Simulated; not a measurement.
# SnSeS: electron bands

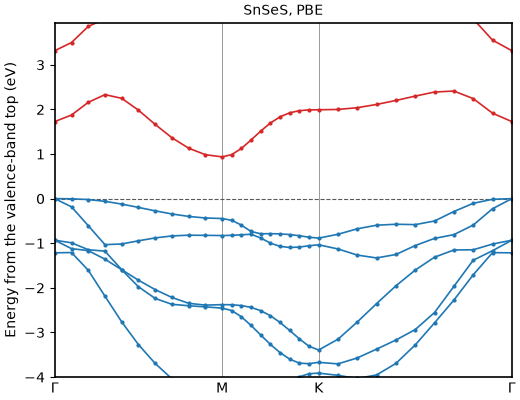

A single layer of SnSeS with a hexagonal cell, 3.1 Å from its lowest to its highest nuclei; a = 3.748 Å in the plane. The plot shows bands computed with PBE (a plane-wave cutoff of 420 eV and 6 × 6 × 1 k-points). Dots are the computed points. Zero is the top of the valence band.

Along this path the valence-band top lies at Γ and the conduction-band bottom at M. That makes an indirect gap of 0.94 eV. Vertical transitions start at 1.38 eV, at M. Gaps from PBE tend to fall short of measured ones, often by a third or more. Spin–orbit coupling is left out.

| point | highest filled (eV) | lowest empty (eV) | difference (eV) |
| --- | --- | --- | --- |
| Γ | 0.00 | 1.73 | 1.73 |
| M | −0.45 | 0.94 | 1.38 |
| K | −0.89 | 1.99 | 2.88 |

Run time: 5 s on 4 threads of Arm Neoverse V1, shared host (SCF and bands, PBE, SnSeS, 3 atoms, k-mesh 6×6×1, cutoff 420 eV).
